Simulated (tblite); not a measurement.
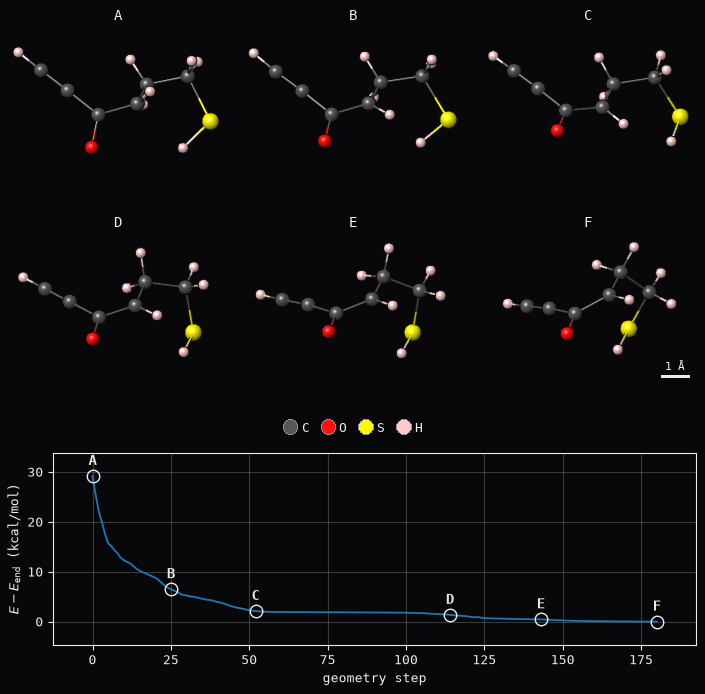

Frames of a relaxation of C₆H₇OS (multiplicity 2), marked on the history of the run. The picture is a ball-and-stick view, seen at a tilt.

Level of theory: tblite, GFN2-xTB geometry optimisation, gas phase. 

> What happens along the run?

After 180 geometry steps the energy has fallen by 29.2 kcal/mol. The atom that moves furthest after the best rigid fit is an H atom (2.44 Å). Largest moves by element: H 2.44 Å, S 2.35 Å, C 1.59 Å, O 1.39 Å. Among the contacts that change: H–S 1.385 → 1.333 Å, C–C 1.469 → 1.423 Å, C–H 1.122 → 1.089 Å, C–O 1.266 → 1.234 Å. Bond angles that change, for instance: C–S–H 107.8° → 96.5°, C–C–C 116.5° → 124.9°, C–C–C 124.2° → 115.9°. Among other motions, groups turn about C–S by about 60°. The run took 1.2 s on 1 thread of Arm Neoverse V1, with other jobs on the host. From step 0 to 25: an H atom moves most (0.89 Å), energy −22.7 kcal/mol. From step 25 to 52: the S atom moves most (0.75 Å), energy −4.38 kcal/mol. From step 52 to 114: an H atom moves most (0.77 Å), energy −0.77 kcal/mol. From step 114 to 143: H atoms move most (0.71 Å), energy −0.90 kcal/mol. From step 143 to 180: an H atom moves most (0.72 Å), energy −0.45 kcal/mol.

```tsv
step	E − E(0), kcal/mol
0	0.00
1	-3.75
2	-7.11
3	-9.22
4	-11.66
5	-13.49
6	-14.04
7	-14.87
8	-15.48
9	-16.38
10	-16.87
19	-20.07
28	-23.60
37	-24.81
46	-26.37
55	-27.19
64	-27.25
73	-27.26
82	-27.29
91	-27.34
99	-27.37
108	-27.59
117	-27.97
126	-28.47
135	-28.65
144	-28.76
153	-29.01
162	-29.09
171	-29.17
180	-29.18
```
